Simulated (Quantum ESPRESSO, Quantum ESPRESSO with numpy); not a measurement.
# Carriers in AlGaN2 ([0001] superlattice of 3 + 3 bilayers, cell built by hand), part 7 of 7

How do electrons and holes move in AlGaN2 ([0001] superlattice of 3 + 3 bilayers, cell built by hand)? Find the band edges, their curvature and the transport coefficients against doping.

Quantum ESPRESSO 7.5; DFT PBEsol, scalar-relativistic, plane waves, GBRV ultrasoft pseudopotentials.

So far. Step 6 (Bands along a path): The path shows a direct gap of 2.57 eV (valence top at Γ, conduction bottom at Γ). Step 7 (Curvature at the band edges): The refined gap is 2.567 eV, within a few meV of the value on the ground-state mesh.

The structure was built from a prototype and need not be the compound's stable phase.

## (8) Transport from the interpolated bands

The bands are interpolated by star functions and summed on a fine mesh. With rigid bands and one relaxation time τ, the Seebeck coefficient is free of τ and the conductivities scale with it.

This step: DFT PBEsol, scalar-relativistic, plane waves, GBRV ultrasoft pseudopotentials (Quantum ESPRESSO with numpy post-processing).

Numbers from this step:

- hole density-of-states mass at 300 K: 3.17 m_e, all valleys
- electron density-of-states mass at 300 K: 0.259 m_e, all valleys; rough where light
- gap used: 2.567 eV

Rigid bands, constant relaxation time; rows that the mesh does not resolve are left out; y agrees with x. Transport, by row, the first 40 of 46 rows:

```
T (K)  doping (cm^-3, + holes)  mu - E_VBM (eV)  S x (uV/K)  S z (uV/K)  sigma/tau x (1/(Ω m s))  sigma/tau z (1/(Ω m s))  kappa_e/tau x (W/(m K s))  kappa_e/tau z (W/(m K s))  S² sigma/tau x (W/(m K² s))  S² sigma/tau z (W/(m K² s))  R_H, B along z (cm³/C)  Lorenz number (1e-8 V²/K²)  conductivity mass (m_e)  minority/majority carriers  mean S with tau ~ 1/DOS (uV/K)
  300                 -1.00e21            3.599        -8.1       -50.3                  4.93e19                  3.41e18                    3.69e14                    3.12e13                       3.24e9                       8.62e9                -0.00629                        2.51                    0.828                    4.90e-62                             5.6
  300                 -3.00e20            3.055       -18.2         9.4                  2.28e19                  5.56e18                    1.63e14                    4.06e13                       7.57e9                       4.89e8                 -0.0208                        2.38                    0.495                    2.30e-52                            -9.7
  300                 -1.00e20             2.83       -43.2         -19                  9.12e18                  6.00e18                    6.53e13                    3.80e13                      1.70e10                       2.17e9                 -0.0624                        2.32                    0.349                    4.00e-48                           -11.8
  300                 -3.00e19            2.692       -80.9       -74.7                  3.05e18                  2.52e18                    2.05e13                    1.59e13                      1.99e10                      1.40e10                  -0.209                         2.2                    0.295                    2.90e-45                           -52.2
  300                 -3.00e18            2.572      -229.7      -228.6                  3.30e17                  2.80e17                    1.89e12                    1.55e12                      1.74e10                      1.46e10                   -2.08                        1.89                     0.27                    2.90e-42                          -189.4
  300                 -1.00e18            2.538      -319.5      -318.7                  1.11e17                  9.42e16                    6.20e11                    5.09e11                      1.13e10                       9.57e9                   -6.22                        1.85                    0.267                    3.20e-41                          -276.7
  300                 -1.00e17            2.477      -515.6        -515                  1.12e16                  9.46e15                    6.15e10                    5.05e10                       2.96e9                       2.51e9                   -62.1                        1.82                    0.266                    3.50e-39                          -471.6
  300                  1.00e17           0.1876       794.7       829.7                  2.73e15                  3.73e13                    1.16e10                     2.14e8                       1.72e9                     25700000                     123                        1.42                     1.54                    3.60e-39                             791
  300                  1.00e18            0.128       596.3       631.3                  2.73e16                  3.73e14                    1.16e11                     2.15e9                       9.71e9                       1.49e8                    12.3                        1.42                     1.54                    3.50e-41                           592.6
  300                  3.00e18           0.0994       501.6       536.7                  8.19e16                  1.12e15                    3.48e11                     6.45e9                      2.06e10                       3.23e8                    4.11                        1.42                     1.54                    3.90e-42                           497.8
  300                  1.00e19           0.0676       397.8       433.1                  2.73e17                  3.76e15                    1.17e12                    2.16e10                      4.32e10                       7.05e8                    1.23                        1.43                     1.54                    3.40e-43                           393.9
  300                  3.00e19           0.0373       302.9       338.8                  8.20e17                  1.14e16                    3.57e12                    6.60e10                      7.52e10                       1.31e9                   0.408                        1.46                     1.54                    3.50e-44                           298.9
  300                  1.00e20         -8.00e-4       198.8       235.5                  2.73e18                  4.03e16                    1.27e13                    2.36e11                      1.08e11                       2.23e9                    0.12                        1.55                     1.54                    2.40e-45                           193.9
  300                  3.00e20           -0.052       107.1       138.9                  8.07e18                  1.43e17                    4.37e13                    9.05e11                      9.26e10                       2.75e9                  0.0373                        1.81                     1.56                    1.10e-46                              99
  300                  1.00e21          -0.1778        36.9       126.1                  2.39e19                  6.43e17                    1.64e14                    8.66e12                      3.25e10                      1.02e10                 0.00814                        2.32                     1.75                    2.60e-49                            24.2
  600                 -1.00e21            3.593       -15.4         -80                  4.96e19                  4.23e18                    7.33e14                    9.01e13                      1.18e10                      2.71e10                -0.00628                        2.51                    0.818                    1.90e-31                             5.7
  600                 -3.00e20            3.052       -37.6        14.8                  2.25e19                  5.55e18                    3.06e14                    7.54e13                      3.18e10                       1.22e9                 -0.0209                        2.27                    0.502                    2.20e-26                           -18.7
  600                 -1.00e20            2.818       -82.3       -39.2                  8.92e18                  5.28e18                    1.17e14                    5.29e13                      6.04e10                       8.14e9                 -0.0627                        2.07                    0.366                    6.10e-24                           -35.8
  600                 -3.00e19            2.671      -145.9      -123.8                  2.94e18                  2.24e18                    3.65e13                    2.11e13                      6.25e10                      3.44e10                  -0.209                        1.93                    0.313                    3.50e-22                           -97.1
  600                 -1.00e19            2.584      -224.1      -208.3                  1.02e18                  8.13e17                    1.20e13                    7.42e12                      5.10e10                      3.53e10                  -0.628                        1.84                    0.297                    5.70e-21                          -174.3
  600                 -3.00e18             2.51      -321.3      -307.6                  3.09e17                  2.51e17                    3.54e12                    2.25e12                      3.19e10                      2.37e10                   -2.09                        1.79                    0.292                    7.90e-20                          -270.5
  600                 -1.00e18             2.45        -414        -401                  1.04e17                  8.43e16                    1.18e12                    7.52e11                      1.78e10                      1.36e10                   -6.28                        1.77                     0.29                    7.60e-19                          -362.8
  600                 -1.00e17            2.329      -611.5      -598.8                  1.04e16                  8.46e15                    1.17e11                    7.53e10                       3.88e9                       3.03e9                   -62.8                        1.77                    0.289                    7.80e-17                          -560.1
  600                  1.00e17           0.4113       852.7       956.5                  2.62e15                  5.74e13                    2.28e10                     1.32e9                       1.90e9                     52500000                     110                        1.48                      1.6                    7.80e-17                           838.8
  600                  1.00e18           0.2922       654.2       758.1                  2.62e16                  5.74e14                    2.28e11                    1.32e10                      1.12e10                       3.30e8                      11                        1.48                      1.6                    7.80e-19                           640.4
  600                  3.00e18           0.2352       559.6       663.5                  7.85e16                  1.72e15                    6.86e11                    3.98e10                      2.46e10                       7.59e8                    3.65                        1.48                      1.6                    8.60e-20                           545.7
  600                  1.00e19           0.1723       455.8         560                  2.62e17                  5.77e15                    2.29e12                    1.33e11                      5.44e10                       1.81e9                    1.09                        1.49                      1.6                    7.70e-21                           441.8
  600                  3.00e19           0.1137       361.1       466.2                  7.84e17                  1.75e16                    6.94e12                    4.06e11                      1.02e11                       3.81e9                   0.363                         1.5                      1.6                    8.20e-22                           346.9
  600                  1.00e20           0.0449       257.6       365.7                  2.60e18                  6.11e16                    2.38e13                    1.43e12                      1.72e11                       8.16e9                   0.107                        1.56                     1.61                    6.50e-23                           242.4
  600                  3.00e20          -0.0315       164.7       282.4                  7.63e18                  2.09e17                    7.73e13                    4.94e12                      2.07e11                      1.67e10                  0.0337                        1.72                     1.64                    5.00e-24                           146.6
  600                  1.00e21          -0.1684        79.9       216.6                  2.30e19                  1.29e18                    3.02e14                    2.12e13                      1.47e11                      6.06e10                 0.00797                        2.21                     1.79                    1.10e-25                            49.4
  900                 -3.00e20            3.046       -55.7        12.5                  2.20e19                  5.43e18                    4.22e14                    9.66e13                      6.85e10                       8.53e8                 -0.0211                        2.11                    0.512                    1.30e-17                           -27.5
  900                 -1.00e20              2.8      -114.3       -58.9                  8.63e18                  4.57e18                    1.55e14                    5.51e13                      1.13e11                      1.58e10                 -0.0631                        1.86                    0.387                    9.30e-16                           -61.8
  900                 -3.00e19            2.636      -193.3      -154.4                  2.80e18                  1.90e18                    4.85e13                    2.06e13                      1.05e11                      4.53e10                   -0.21                        1.74                    0.338                    2.60e-14                          -135.4
  900                 -1.00e19            2.528      -278.4      -245.2                  9.61e17                  6.92e17                    1.62e13                    7.28e12                      7.45e10                      4.16e10                  -0.632                        1.69                    0.324                    3.10e-13                          -219.9
  900                 -3.00e18            2.426      -378.4      -347.4                  2.91e17                  2.14e17                    4.86e12                    2.23e12                      4.17e10                      2.58e10                    -2.1                        1.67                    0.318                    3.90e-12                          -319.6
  900                 -1.00e18            2.338        -472      -441.6                  9.75e16                  7.18e16                    1.62e12                    7.47e11                      2.17e10                      1.40e10                   -6.31                        1.66                    0.317                    3.60e-11                          -413.1
  900                 -1.00e17            2.158        -670      -639.8                  9.76e15                  7.21e15                    1.62e11                    7.49e10                       4.38e9                       2.95e9                   -63.1                        1.66                    0.316                     3.70e-9                            -611
  900                  1.00e17           0.6517         895        1044                  2.46e15                  1.00e14                    3.62e10                     2.84e9                       1.97e9                       1.10e8                    99.4                        1.66                     1.68                     3.70e-9                           867.8
  900                  1.00e18            0.473       696.5       845.8                  2.46e16                  1.00e15                    3.62e11                    2.84e10                      1.20e10                       7.19e8                    9.94                        1.66                     1.68                    3.70e-11                           669.4
```

Mean of the diagonal. Seebeck coefficient against p-type doping:

```
p-type doping (cm^-3)  300 K (μV/K)  600 K (μV/K)  900 K (μV/K)
               1.0e17           806           887           945
               1.0e18           608           689           746
               3.0e18           513           594           652
               1.0e19           410           490           548
               3.0e19           315           396           453
               1.0e20           211           294           350
               3.0e20           118           204           258
               1.0e21          66.6           126           163
```

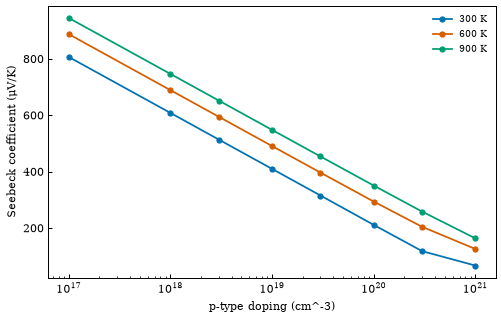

Seebeck coefficient against p-type doping.

The density of states by energy, zero at the valence-band maximum; read off at these points:

```
energy (eV)  density of states (states/eV/cell)
      -1.50                                12.6
      -1.38                                14.2
      -1.00                                6.21
      -0.50                                2.58
       0.00                               0.377
       0.50                                   0
       1.00                                   0
       1.50                                   0
       2.00                                   0
       2.50                                   0
       3.00                               0.144
       3.50                               0.199
       4.00                               0.405
```

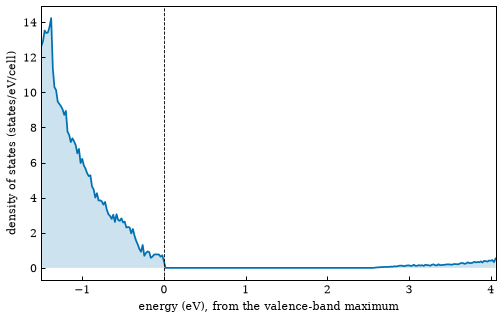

Density of states against energy.

Settings: bands on 18×18×4 points, 787 star functions (5 a point), sums on 105×105×20; no shift of the gap.

The thermal density-of-states mass of electrons, 0.26 mₑ, agrees with 0.25 mₑ from the curvature and the valley count.

## (9) What came out

```yaml
gap: 2.567 eV, direct
valence_band_maximum: Γ
conduction_band_minimum: Γ
electron_masses_m: 0.241, 0.241, 0.267
hole_masses_along_100_from_the_top_branch_down_m: 1.79, 0.249
hole_masses_along_001_from_the_top_branch_down_m: 53.3, 53.3
seebeck_coefficient_at_300_k_p_type_1e19_cm_minus3_x_y_z: 398, 398, 433 µV/K
```

**Reading.** AlGaN2 ([0001] superlattice of 3 + 3 bilayers, cell built by hand) has a direct gap of 2.57 eV at this level, from Γ to Γ, with conductivity masses of 0.25 mₑ (from the curvature) for electrons and 1.5 mₑ (thermal average) for holes. The conduction valley is nearly isotropic. The valence top is 2-fold degenerate, so holes have several branches whose masses depend on direction. At 1e20 cm⁻³ and 300 K the power factor over τ is larger for holes, by a factor of 6.0; equal relaxation times are assumed, which favours heavy bands. Between 1e17 and 1e18 cm⁻³ the Seebeck coefficient of holes falls by 198 µV/K, the (k/e) ln 10 = 198 µV/K a decade of a non-degenerate gas. At 300 K and 1e18 cm⁻³ the holes give a Lorenz number of 1.42e-8 V²/K², against 1.86e-8 for one parabolic band: bands that are flat along one direction or narrow against kT pull it down (1.49e-8 in two dimensions). Semilocal functionals usually give gaps that are too small, and light masses that are too light along with them. Spin–orbit coupling is left out, which can shift and split bands of the heavier elements. The cell was built by hand with ideal stacking and relaxed free-standing, without a substrate.

Wall times in the study that this comes from, which may hold more runs than are used here (Quantum ESPRESSO's pw.x, PBEsol, AlGaN2, 12 atoms, cutoff 45 Ry), all on 4 MPI ranks of Arm Neoverse N1, shared host:

| run | k-mesh | dense mesh | runs | wall time |
| --- | --- | --- | --- | --- |
| SCF | 6×6×2 | – | 1 | 2.1 min |
| cell relaxation | 9×9×2 | – | 1 | 18 min |
| SCF | 9×9×2 | – | 1 | 3.1 min |
| states at fixed density | 18×18×4 | 18×18×4 | 1 | 5.2 min |
| bands at fixed density | – | – | 2 | 2.8 to 3.5 min each |

Each time is that of one step. Some steps read the files of earlier runs, which need not all be listed here.

[Launcher and loader lines and one remark on files are left out of these logs.]

[Logs are printed without paths, hosts, clocks, repeated set-up lines and the standing remarks that a program may print on its own settings, such as how far it seeks lower states.]

[Hosts, paths, dates, database ids (printed as entryN), source tags and the programs' standing remarks are cut or masked in the printed files.]
